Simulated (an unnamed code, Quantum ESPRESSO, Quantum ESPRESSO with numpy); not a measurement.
# Quantum ESPRESSO and the unnamed code on the carriers of SnCl2 (invented, CdI2 type), part 2 of 4

Wanted: the same band-edge quantities of SnCl2 (invented, CdI2 type) from two programs at one cell.

Quantum ESPRESSO 7.5 and the unnamed code; DFT PBEsol, scalar-relativistic, plane waves, PseudoDojo norm-conserving pseudopotentials.

So far. Step 2 (Ground state, Quantum ESPRESSO): At this level the gap is 2.06 eV on the k-mesh of the self-consistent run, which can miss the band edges.

## 3. Bands over the whole zone, Quantum ESPRESSO

A mesh of 18×18×10 points at fixed density shows where the extrema lie and feeds the interpolation.

nscf.in

```
&CONTROL
  verbosity = 'high'
  calculation = 'nscf'
  prefix      = 'x'
  outdir      = './tmp'
  pseudo_dir  = './pseudo'
/
&SYSTEM
  nbnd = 23
  ibrav       = 0
  nat         = 3
  ntyp        = 2
  ecutwfc     = 72.0
  occupations = 'fixed'
/
&ELECTRONS
  diago_full_acc = .true.
  diago_thr_init = 1.0d-9
  conv_thr         = 1.0d-12
  mixing_beta      = 0.7
  electron_maxstep = 100
/
ATOMIC_SPECIES
 Sn    118.7100  Sn.upf
 Cl     35.4500  Cl.upf
CELL_PARAMETERS angstrom
     4.172219338    0.000000000    0.000000000
    -2.086109669    3.613247937    0.000000000
     0.000000000    0.000000000    6.154835671
ATOMIC_POSITIONS crystal
 Sn     0.000000000   0.000000000   0.000000000
 Cl     0.333333333   0.666666667   0.245256746
 Cl     0.666666667   0.333333333   0.754743254
K_POINTS automatic
 18 18 10 0 0 0
```

On the command line:

```
> OMP_NUM_THREADS=1 mpirun -n 4 pw.x -nk 4 -in nscf.in > nscf.out
```

The program printed:

```text
[banner, memory and clock lines left out]
Program PWSCF v.7.5

     Atomic positions and unit cell read from directory:
     ./tmp/x.save/

     Message from routine setup:
     using ibrav=0 with symmetry is DISCOURAGED, use correct ibrav instead

     G-vector sticks info

     bravais-lattice index     =            0
     lattice parameter (alat)  =       7.8844  a.u.
     unit-cell volume          =     626.1494 (a.u.)^3
     number of atoms/cell      =            3
     number of atomic types    =            2
     number of electrons       =        28.00
     number of Kohn-Sham states=           23
     kinetic-energy cutoff     =      72.0000  Ry
     charge density cutoff     =     288.0000  Ry
     Exchange-correlation= PBESOL
                           (   1   4  10   8   0   0   0)

     celldm(1)=   7.884352  celldm(2)=   0.000000  celldm(3)=   0.000000
     celldm(4)=   0.000000  celldm(5)=   0.000000  celldm(6)=   0.000000

     crystal axes: (cart. coord. in units of alat)
               a(1) = (   1.000000   0.000000   0.000000 )
               a(2) = (  -0.500000   0.866025   0.000000 )
               a(3) = (   0.000000   0.000000   1.475195 )

     reciprocal axes: (cart. coord. in units 2 pi/alat)
               b(1) = (  1.000000  0.577350 -0.000000 )
               b(2) = (  0.000000  1.154701  0.000000 )
               b(3) = (  0.000000 -0.000000  0.677877 )

     PseudoPot. # 1 for Sn read from file:
     ./pseudo/Sn.upf
     Pseudo is Norm-conserving + core correction, Zval = 14.0
     Using radial grid of 1628 points,  6 beta functions with:
                l(1) =   0
                l(2) =   0
                l(3) =   1
                l(4) =   1
                l(5) =   2
                l(6) =   2

     PseudoPot. # 2 for Cl read from file:
     ./pseudo/Cl.upf
     Pseudo is Norm-conserving + core correction, Zval =  7.0
     Using radial grid of 1028 points,  6 beta functions with:
                l(1) =   0
                l(2) =   0
                l(3) =   1
                l(4) =   1
                l(5) =   2
                l(6) =   2

     atomic species   valence    mass     pseudopotential
     Sn               14.00   118.71000     Sn( 1.00)
     Cl                7.00    35.45000     Cl( 1.00)

     12 Sym. Ops., with inversion, found

   Cartesian axes

     site n.     atom                  positions (alat units)
         1        Sn     tau(   1) = (   0.0000000   0.0000000   0.0000000  )
         2        Cl     tau(   2) = (  -0.0000000   0.5773503   0.3618014  )
         3        Cl     tau(   3) = (   0.5000000   0.2886751   1.1133932  )

   Crystallographic axes

     site n.     atom                  positions (cryst. coord.)
         1        Sn     tau(   1) = (  0.0000000  0.0000000  0.0000000  )
         2        Cl     tau(   2) = (  0.3333333  0.6666667  0.2452567  )
         3        Cl     tau(   3) = (  0.6666667  0.3333333  0.7547433  )

     number of k points=   330
                       cart. coord. in units 2pi/alat
        k(    1) = (   0.0000000   0.0000000   0.0000000), wk =   0.0006173
        k(    2) = (   0.0000000   0.0000000   0.0677877), wk =   0.0012346
        k(    3) = (   0.0000000   0.0000000   0.1355753), wk =   0.0012346
        k(    4) = (   0.0000000   0.0000000   0.2033630), wk =   0.0012346
        k(    5) = (   0.0000000   0.0000000   0.2711507), wk =   0.0012346
        k(    6) = (   0.0000000   0.0000000  -0.3389383), wk =   0.0006173
        [...]

                       cryst. coord.
        k(    1) = (   0.0000000   0.0000000   0.0000000), wk =   0.0006173
        k(    2) = (   0.0000000   0.0000000   0.1000000), wk =   0.0012346
        k(    3) = (   0.0000000   0.0000000   0.2000000), wk =   0.0012346
        k(    4) = (   0.0000000   0.0000000   0.3000000), wk =   0.0012346
        k(    5) = (   0.0000000   0.0000000   0.4000000), wk =   0.0012346
        k(    6) = (   0.0000000   0.0000000  -0.5000000), wk =   0.0006173
        [...]

     Dense  grid:    51639 G-vectors     FFT dimensions: (  45,  45,  64)

     The potential is recalculated from file :
     ./tmp/x.save/charge-density

     Starting wfcs are   17 randomized atomic wfcs +    6 random wfcs

     Band Structure Calculation
     Davidson diagonalization with overlap

     Computing kpt #:     1  of    83 on this pool

     Computing kpt #:     2  of    83 on this pool

     Computing kpt #:     3  of    83 on this pool

     Computing kpt #:     4  of    83 on this pool

     Computing kpt #:     5  of    83 on this pool

     Computing kpt #:     6  of    83 on this pool

     Computing kpt #:     7  of    83 on this pool

     Computing kpt #:     8  of    83 on this pool

     Computing kpt #:     9  of    83 on this pool

     Computing kpt #:    10  of    83 on this pool

     Computing kpt #:    11  of    83 on this pool

     Computing kpt #:    12  of    83 on this pool

     Computing kpt #:    13  of    83 on this pool

     Computing kpt #:    14  of    83 on this pool

     Computing kpt #:    15  of    83 on this pool

     Computing kpt #:    16  of    83 on this pool

[...]
Computing kpt #:    76  of    83 on this pool

     Computing kpt #:    77  of    83 on this pool

     Computing kpt #:    78  of    83 on this pool

     Computing kpt #:    79  of    83 on this pool

     Computing kpt #:    80  of    83 on this pool

     Computing kpt #:    81  of    83 on this pool

     Computing kpt #:    82  of    83 on this pool

     Computing kpt #:    83  of    83 on this pool

     ethr =  1.00E-09,  avg # of iterations = 44.6

     End of band structure calculation

          k = 0.0000 0.0000 0.0000 (  6487 PWs)   bands (ev):

   -17.3884 -17.3749 -17.3749 -17.3674 -17.3674 -11.4903 -10.9272  -2.7555
     0.9209   0.9209   0.9578   0.9578   1.5052   1.9890   5.4863   7.2313
     7.2313  10.4910  12.1775  12.1775  12.2246  13.3449  13.7573

          k = 0.0000 0.0000 0.0678 (  6487 PWs)   bands (ev):

   -17.3884 -17.3749 -17.3749 -17.3674 -17.3674 -11.4830 -10.9363  -2.7424
     0.9072   0.9072   0.9729   0.9729   1.3756   2.1203   5.4687   7.2207
     7.2207  10.5428  12.1242  12.1242  12.2046  13.4265  13.8287

          k = 0.0000 0.0000 0.1356 (  6499 PWs)   bands (ev):

   -17.3884 -17.3749 -17.3749 -17.3674 -17.3674 -11.4626 -10.9613  -2.7075
     0.8869   0.8869   0.9969   0.9969   1.1554   2.3455   5.4213   7.1931
     7.1931  10.6961  11.9990  11.9990  12.1661  13.6123  14.0383

          k = 0.0000 0.0000 0.2034 (  6494 PWs)   bands (ev):

   -17.3883 -17.3749 -17.3749 -17.3674 -17.3674 -11.4342 -10.9954  -2.6630
     0.8705   0.8705   0.9588   1.0180   1.0180   2.5497   5.3594   7.1598
     7.1598  10.9445  11.8654  11.8654  12.1094  13.6890  13.8886

     [... levels at further points cut ...]
          k =-0.2778 0.5453-0.2712 (  6450 PWs)   bands (ev):

   -17.3934 -17.3866 -17.3765 -17.3628 -17.3575 -10.9425 -10.8910  -3.2636
    -0.6931  -0.5762  -0.0944   1.2065   1.2895   3.1754   7.1464   7.3585
     7.8031  11.1010  11.4966  11.8688  12.8857  13.4867  13.7955

     highest occupied, lowest unoccupied level (ev):     3.2281    5.2852

     XML data file, pseudopotentials, collected wavefunctions
```

Numbers from this step:

```yaml
gap_on_the_band_mesh: 2.057 eV
```

## 4. Effective masses, Quantum ESPRESSO

Central differences along 13 directions give the curvature at each extremum. Two step lengths are used, which the caption names.

bands.in, as its differences from nscf.in of step 3:

```diff
@@ -2,3 +2,3 @@
   verbosity = 'high'
-  calculation = 'nscf'
+  calculation = 'bands'
   prefix      = 'x'
@@ -33,3 +33,12 @@
  Cl     0.666666667   0.333333333   0.754743254
-K_POINTS automatic
- 18 18 10 0 0 0
+K_POINTS crystal
+ 106
+   0.000000000  0.000000000 -0.500000000 1
+   0.026561173 -0.013280587 -0.500000000 1
+   0.000000000  0.023002651 -0.500000000 1
+   0.000000000  0.000000000 -0.460817099 1
+   0.018781586  0.006874537 -0.500000000 1
+   0.018781586 -0.025656123 -0.500000000 1
+   0.018781586 -0.009390793 -0.472293505 1
+   0.018781586 -0.009390793 -0.527706495 1
+      [... 98 more points cut here ...]
```

On the command line:

```
> OMP_NUM_THREADS=1 mpirun -n 4 pw.x -nk 4 -in bands.in > bands.out
```

The program printed:

```text
[banner, memory and clock lines left out]
Program PWSCF v.7.5

     Atomic positions and unit cell read from directory:
     ./tmp/x.save/

     Message from routine setup:
     using ibrav=0 with symmetry is DISCOURAGED, use correct ibrav instead

     G-vector sticks info

     bravais-lattice index     =            0
     lattice parameter (alat)  =       7.8844  a.u.
     unit-cell volume          =     626.1494 (a.u.)^3
     number of atoms/cell      =            3
     number of atomic types    =            2
     number of electrons       =        28.00
     number of Kohn-Sham states=           23
     kinetic-energy cutoff     =      72.0000  Ry
     charge density cutoff     =     288.0000  Ry
     Exchange-correlation= PBESOL
                           (   1   4  10   8   0   0   0)

     celldm(1)=   7.884352  celldm(2)=   0.000000  celldm(3)=   0.000000
     celldm(4)=   0.000000  celldm(5)=   0.000000  celldm(6)=   0.000000

     crystal axes: (cart. coord. in units of alat)
               a(1) = (   1.000000   0.000000   0.000000 )
               a(2) = (  -0.500000   0.866025   0.000000 )
               a(3) = (   0.000000   0.000000   1.475195 )

     reciprocal axes: (cart. coord. in units 2 pi/alat)
               b(1) = (  1.000000  0.577350 -0.000000 )
               b(2) = (  0.000000  1.154701  0.000000 )
               b(3) = (  0.000000 -0.000000  0.677877 )

     PseudoPot. # 1 for Sn read from file:
     ./pseudo/Sn.upf
     Pseudo is Norm-conserving + core correction, Zval = 14.0
     Using radial grid of 1628 points,  6 beta functions with:
                l(1) =   0
                l(2) =   0
                l(3) =   1
                l(4) =   1
                l(5) =   2
                l(6) =   2

     PseudoPot. # 2 for Cl read from file:
     ./pseudo/Cl.upf
     Pseudo is Norm-conserving + core correction, Zval =  7.0
     Using radial grid of 1028 points,  6 beta functions with:
                l(1) =   0
                l(2) =   0
                l(3) =   1
                l(4) =   1
                l(5) =   2
                l(6) =   2

     atomic species   valence    mass     pseudopotential
     Sn               14.00   118.71000     Sn( 1.00)
     Cl                7.00    35.45000     Cl( 1.00)

     12 Sym. Ops., with inversion, found

   Cartesian axes

     site n.     atom                  positions (alat units)
         1        Sn     tau(   1) = (   0.0000000   0.0000000   0.0000000  )
         2        Cl     tau(   2) = (  -0.0000000   0.5773503   0.3618014  )
         3        Cl     tau(   3) = (   0.5000000   0.2886751   1.1133932  )

   Crystallographic axes

     site n.     atom                  positions (cryst. coord.)
         1        Sn     tau(   1) = (  0.0000000  0.0000000  0.0000000  )
         2        Cl     tau(   2) = (  0.3333333  0.6666667  0.2452567  )
         3        Cl     tau(   3) = (  0.6666667  0.3333333  0.7547433  )

     number of k points=   106
                       cart. coord. in units 2pi/alat
        k(    1) = (   0.0000000   0.0000000  -0.3389383), wk =   0.0188679
        k(    2) = (   0.0265612  -0.0000000  -0.3389383), wk =   0.0188679
        k(    3) = (   0.0000000   0.0265612  -0.3389383), wk =   0.0188679
        k(    4) = (   0.0000000   0.0000000  -0.3123771), wk =   0.0188679
        k(    5) = (   0.0187816   0.0187816  -0.3389383), wk =   0.0188679
        k(    6) = (   0.0187816  -0.0187816  -0.3389383), wk =   0.0188679
        [...]

                       cryst. coord.
        k(    1) = (   0.0000000   0.0000000  -0.5000000), wk =   0.0188679
        k(    2) = (   0.0265612  -0.0132806  -0.5000000), wk =   0.0188679
        k(    3) = (   0.0000000   0.0230027  -0.5000000), wk =   0.0188679
        k(    4) = (   0.0000000   0.0000000  -0.4608171), wk =   0.0188679
        k(    5) = (   0.0187816   0.0068745  -0.5000000), wk =   0.0188679
        k(    6) = (   0.0187816  -0.0256561  -0.5000000), wk =   0.0188679
        [...]

     Dense  grid:    51639 G-vectors     FFT dimensions: (  45,  45,  64)

     The potential is recalculated from file :
     ./tmp/x.save/charge-density

     Starting wfcs are   17 randomized atomic wfcs +    6 random wfcs

     Band Structure Calculation
     Davidson diagonalization with overlap

     Computing kpt #:     1  of    27 on this pool

     Computing kpt #:     2  of    27 on this pool

     Computing kpt #:     3  of    27 on this pool

     Computing kpt #:     4  of    27 on this pool

     Computing kpt #:     5  of    27 on this pool

     Computing kpt #:     6  of    27 on this pool

     Computing kpt #:     7  of    27 on this pool

     Computing kpt #:     8  of    27 on this pool

     Computing kpt #:     9  of    27 on this pool

     Computing kpt #:    10  of    27 on this pool

     Computing kpt #:    11  of    27 on this pool

     Computing kpt #:    12  of    27 on this pool

     Computing kpt #:    13  of    27 on this pool

     Computing kpt #:    14  of    27 on this pool

     Computing kpt #:    15  of    27 on this pool

     Computing kpt #:    16  of    27 on this pool

[...]
Computing kpt #:    20  of    27 on this pool

     Computing kpt #:    21  of    27 on this pool

     Computing kpt #:    22  of    27 on this pool

     Computing kpt #:    23  of    27 on this pool

     Computing kpt #:    24  of    27 on this pool

     Computing kpt #:    25  of    27 on this pool

     Computing kpt #:    26  of    27 on this pool

     Computing kpt #:    27  of    27 on this pool

     ethr =  1.00E-09,  avg # of iterations = 34.6

     End of band structure calculation

          k = 0.0000 0.0000-0.3389 (  6488 PWs)   bands (ev):

   -17.3883 -17.3749 -17.3749 -17.3674 -17.3674 -11.3963 -11.0396  -2.6112
     0.7786   0.8565   0.8565   1.0371   1.0371   2.7413   5.2852   7.1232
     7.1232  11.6346  11.6482  11.7357  11.7357  13.1735  13.9771

          k = 0.0266-0.0000-0.3389 (  6478 PWs)   bands (ev):

   -17.3883 -17.3750 -17.3749 -17.3674 -17.3673 -11.3947 -11.0386  -2.6145
     0.7751   0.8465   0.8499   1.0334   1.0396   2.7441   5.3008   7.1212
     7.1290  11.5609  11.6517  11.7441  11.7779  13.1887  13.9894

          k = 0.0000 0.0266-0.3389 (  6482 PWs)   bands (ev):

   -17.3883 -17.3750 -17.3749 -17.3674 -17.3673 -11.3947 -11.0386  -2.6145
     0.7751   0.8471   0.8494   1.0333   1.0396   2.7441   5.3008   7.1212
     7.1290  11.5609  11.6517  11.7441  11.7779  13.1887  13.9894

          k = 0.0000 0.0000-0.3124 (  6476 PWs)   bands (ev):

   -17.3883 -17.3749 -17.3749 -17.3674 -17.3674 -11.3981 -11.0375  -2.6135
     0.7859   0.8570   0.8570   1.0363   1.0363   2.7334   5.2885   7.1248
     7.1248  11.4966  11.7410  11.7410  11.7780  13.1933  13.9728

     [... levels at further points cut ...]
          k = 0.3640 0.5467-0.3696 (  6468 PWs)   bands (ev):

   -17.3925 -17.3877 -17.3764 -17.3620 -17.3584 -10.9304 -10.8979  -3.2616
    -0.6828  -0.6286  -0.1456   1.2646   1.2999   3.2067   7.1792   7.2944
     7.7852  11.3267  11.6800  11.7929  12.6316  13.4626  13.5560

     XML data file, pseudopotentials, collected wavefunctions
```

This step gave:

```
gap                             : 2.057 eV
least direct gap at the extrema : 2.544 eV
```

Principal masses from central differences at 0.008 and 0.03 1/Å; none where several bands meet, where no mass tensor could be fitted or where the gap at the point is too small for a parabola; 0.04 and 0.08 1/Å away from Γ, extrapolated to zero step, since the plane-wave count jumps with k. Band extrema:

| band | point | k1 | k2 | k3 | valleys in the zone | degeneracy | E - E_VBM (eV) | direct gap there (eV) | m1 (m_e) | m2 (m_e) | m3 (m_e) | DOS mass of one valley (m_e) | conductivity mass (m_e) | non-parabolicity (1/eV) |
| --- | --- | --- | --- | --- | --- | --- | --- | --- | --- | --- | --- | --- | --- | --- |
| conduction | A | 0 | 0 | -0.5 | 1 | 1 | 2.057 | 2.544 | 0.387 | 0.387 | 1.8 | 0.646 | 0.524 | - |
| valence | H | 0.3333 | 0.3333 | -0.5 | 2 | 1 | 0 | 4.009 | 1.01 | 1.01 | 1.69 | 1.2 | 1.17 | - |

Cartesian directions of the cell. Directional masses, by row:

| band | point | branch from the edge | offset from the edge (eV) | m along 100 (m_e) | m along 010 (m_e) | m along 001 (m_e) | m along 110 (m_e) | m along 101 (m_e) | m along 011 (m_e) | m along 111 (m_e) |
| --- | --- | --- | --- | --- | --- | --- | --- | --- | --- | --- |
| conduction | A | 1 | 0 | 0.387 | 0.387 | 1.8 | 0.387 | 0.637 | 0.637 | 0.524 |
| valence | H | 1 | 0 | 1.01 | 1.01 | 1.69 | 1.01 | 1.26 | 1.26 | 1.16 |

The refined gap is 2.057 eV, within a few meV of the value on the ground-state mesh.

## 5. Transport from the interpolated bands, Quantum ESPRESSO

Boltzmann transport with one relaxation time: doping only moves the chemical potential, and τ drops out of the Seebeck and Hall coefficients.

This step: DFT PBEsol, scalar-relativistic, plane waves, PseudoDojo norm-conserving pseudopotentials (Quantum ESPRESSO with numpy post-processing).

This step gave:

* hole density-of-states mass at 300 K: 2.11 m_e, all valleys
* electron density-of-states mass at 300 K: 0.676 m_e, all valleys; rough where light
* gap used: 2.057 eV

Mean of the diagonal. Table of Seebeck coefficient by n-type doping:

| n-type doping (cm^-3) | 300 K (μV/K) | 600 K (μV/K) | 900 K (μV/K) |
| --- | --- | --- | --- |
| 1.0e17 | -639 | -734 | -786 |
| 1.0e18 | -441 | -536 | -588 |
| 3.0e18 | -348 | -441 | -493 |
| 1.0e19 | -249 | -339 | -390 |
| 3.0e19 | -165 | -248 | -297 |
| 1.0e20 | -91.6 | -157 | -199 |
| 3.0e20 | -45.3 | -85.2 | -118 |
| 1.0e21 | -15 | -32.4 | -56.7 |

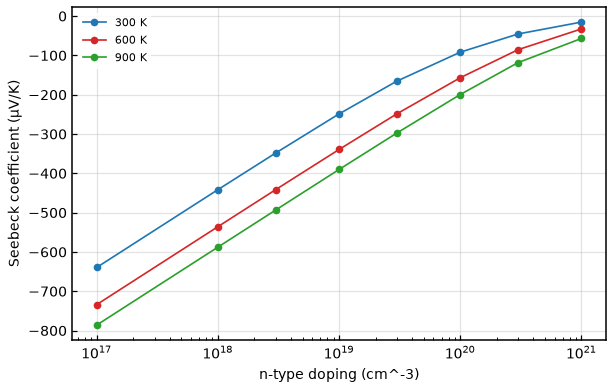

Seebeck coefficient, plotted against n-type doping.

Mean of the diagonal. Table of Seebeck coefficient by p-type doping:

| p-type doping (cm^-3) | 300 K (μV/K) | 600 K (μV/K) | 900 K (μV/K) |
| --- | --- | --- | --- |
| 1.0e17 | 786 | 906 | 977 |
| 1.0e18 | 588 | 708 | 779 |
| 3.0e18 | 494 | 613 | 684 |
| 1.0e19 | 391 | 510 | 581 |
| 3.0e19 | 299 | 416 | 487 |
| 1.0e20 | 203 | 316 | 384 |
| 3.0e20 | 130 | 231 | 294 |
| 1.0e21 | 77.2 | 154 | 202 |

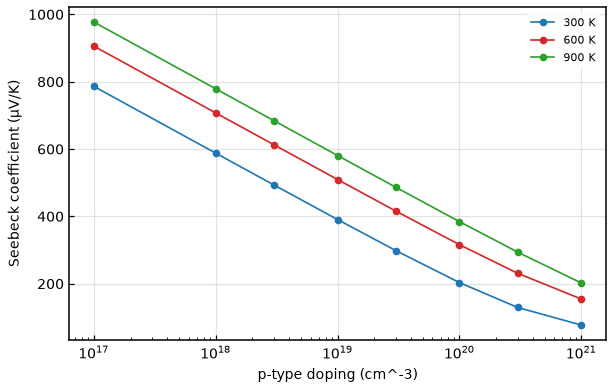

Seebeck coefficient against p-type doping.

Settings: bands on 18×18×10 points, 1868 star functions (5 a point), sums on 96×96×55; no shift of the gap.

The thermal density-of-states mass of electrons, 0.68 mₑ, agrees with 0.65 mₑ from the curvature and the valley count.

(Part 2 of 4 ends here.)

[Launcher and loader lines and one remark on files are left out of these logs.]

[Logs are printed without paths, hosts, clocks, repeated set-up lines and the standing remarks that a program may print on its own settings, such as how far it seeks lower states.]

[Hosts, paths, dates, database ids (printed as entryN), source tags and the programs' standing remarks are cut or masked in the printed files.]
